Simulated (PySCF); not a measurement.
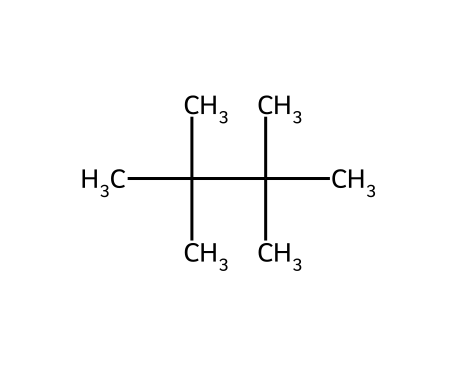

Skeletal drawing of a molecule.

> Transcribe the drawing into SMILES.

CC(C)(C)C(C)(C)C

> What is the molecular formula?

C8H18.

> An optimisation with PBE0-D3(BJ)/def2-SVP gave a structure of which point group?

D3.

More results for the same structure follow; atom numbers are the same in all pictures, views and colours differ. Computed geometry: PBE0-D3(BJ)/def2-SVP optimisation. No frequency run is at hand to confirm it as a minimum.

## Geometry

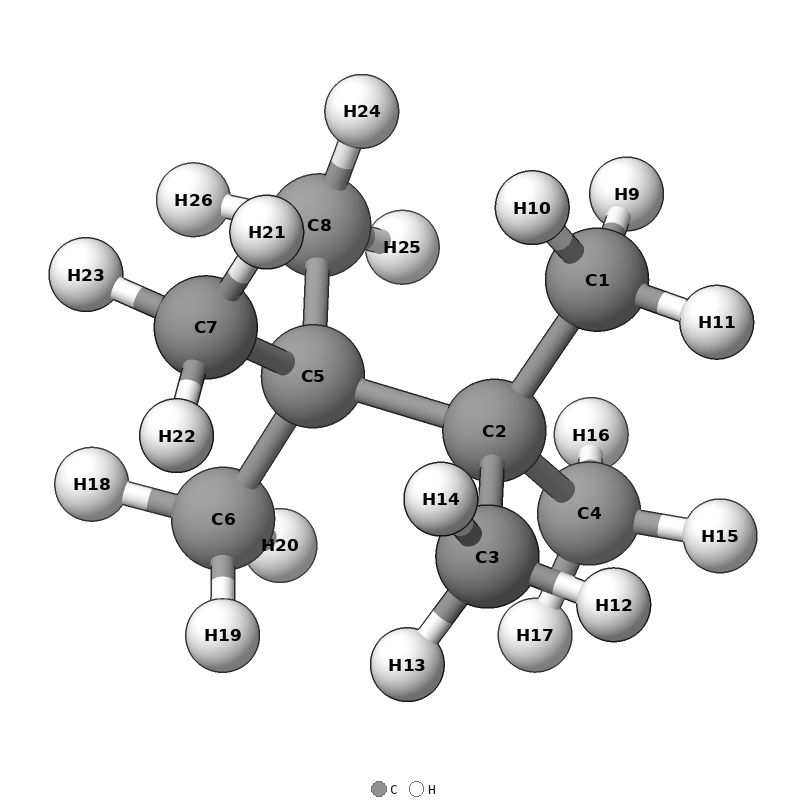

No frequency run is at hand to confirm it as a minimum.

Give these bond angles: C1–C2–C5, C1–C2–C3, C2–C1–H9, C2–C1–H10, C2–C1–H11.

```tsv
angle	degrees
C1–C2–C5	111.1
C1–C2–C3	107.8
C2–C1–H9	112.1
C2–C1–H10	112.2
C2–C1–H11	109.9
```

## Bond orders

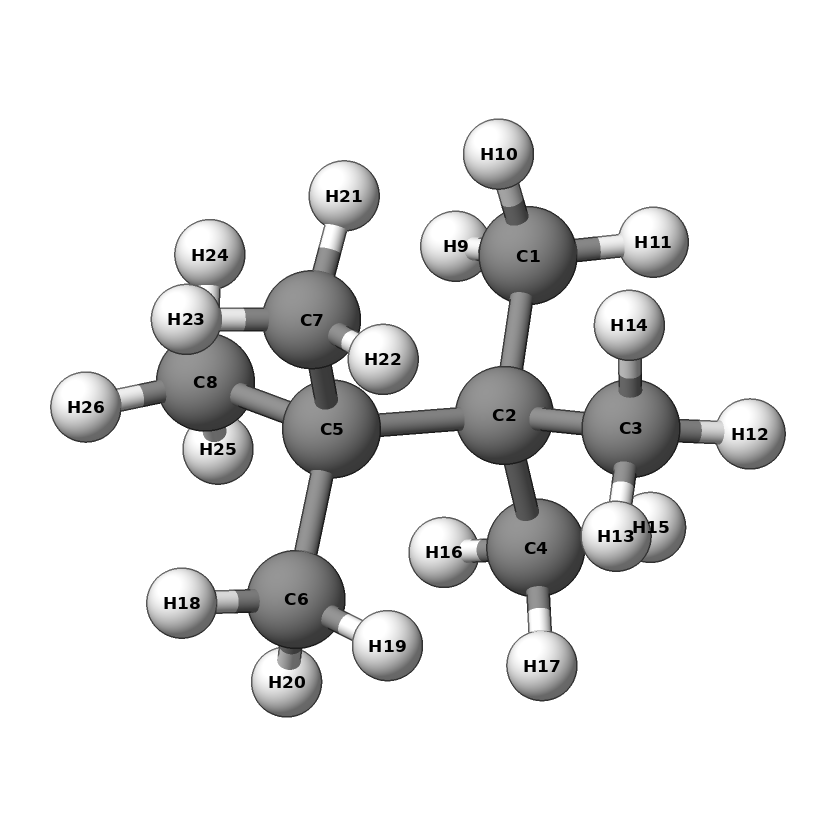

Every bond is drawn as one stick. No frequency run is at hand to confirm it as a minimum. Level of theory: PBE0/pcSseg-1 in acetone (IEF-PCM) (PySCF 2.14.0).

List the Mayer bond orders of C2–C5, C1–C2, C1–H9, C1–H10, C1–H11 (one bond of each equivalent set).

| bond | Mayer order | length (Å) |
| --- | --- | --- |
| C2–C5 | 0.92 | 1.579 |
| C1–C2 | 1.02 | 1.534 |
| C1–H9 | 0.96 | 1.100 |
| C1–H10 | 0.96 | 1.101 |
| C1–H11 | 0.96 | 1.101 |

## NMR shielding

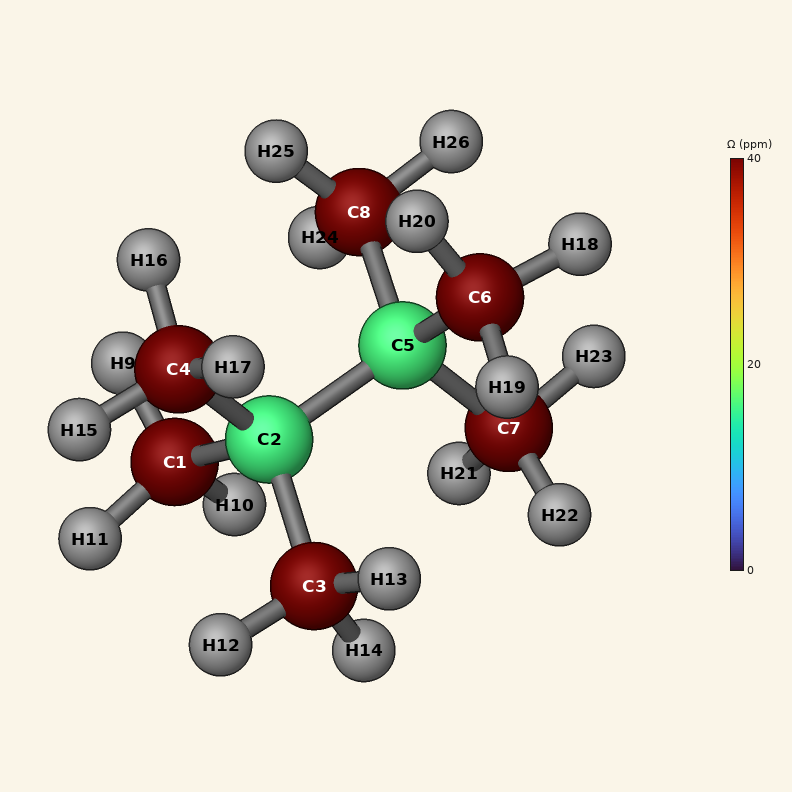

The C atoms are coloured by the span of their shielding tensor. No frequency run is at hand to confirm it as a minimum. Properties computed with GIAO PBE0/pcSseg-1 NMR shielding, non-relativistic, IEF-PCM methanol (PySCF 2.14.0). Principal shieldings σ11 ≤ σ22 ≤ σ33, span Ω = σ33 − σ11, skew κ = 3(σiso − σ22)/Ω.

> Which C atom has the most anisotropic shielding?

C1, C3, C4, C6, C7, C8, with a span of 40 ppm.

Give the shielding tensors of the C atoms.

| atom | σ11 | σ22 | σ33 | σiso | Ω | κ |
| --- | --- | --- | --- | --- | --- | --- |
| C1, C3, C4… | 143.6 | 147.9 | 183.4 | 158.3 | 39.9 | 0.78 |
| C2, C5 | 144.3 | 144.4 | 160.4 | 149.7 | 16.1 | 0.99 |

Shieldings and span in ppm.

## Electronic properties

No frequency run is at hand to confirm it as a minimum. Level of theory: PBE0/pcSseg-1 in acetone (IEF-PCM) (PySCF 2.14.0).

> Give the HOMO–LUMO gap at this level.

9.72 eV.

> Give the HOMO energy (Kohn–Sham orbital) at this level.

−8.29 eV.

Wall times with 26 atoms in the input: PBE0/pcSseg-1 NMR shielding (2 runs), 55 to 58 s each; PBE0-D3(BJ)/def2-SVP geometry optimisation, 3 min. They ran on one thread of Intel Xeon Platinum 8488C. Each time covers all that its run computed. The hosts were shared with other jobs.
